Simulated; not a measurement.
# Structure: Graphene bilayer

Graphene bilayer; a = 2.465 Å in the plane. This is the relaxed structure, by PBE with D3(BJ) dispersion.

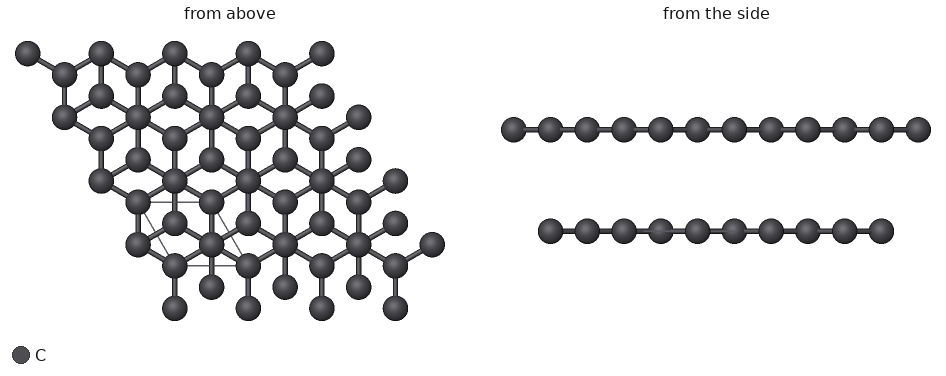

Two layers lie on one another. The gap between them, from the highest nuclei of one to the lowest of the next, measures 3.40 Å, and no bonds cross it. Atoms on its two sides lie straight above one another. Each C has three C neighbours, 1.42 Å away, in a flat triangle.

Run time: 24 s on 4 threads of Intel Xeon at 2.50GHz (Skylake/Cascade Lake), shared host (cell relaxation, PBE-D3(BJ), C, 4 atoms, k-mesh 18×18×1, cutoff 420 eV).
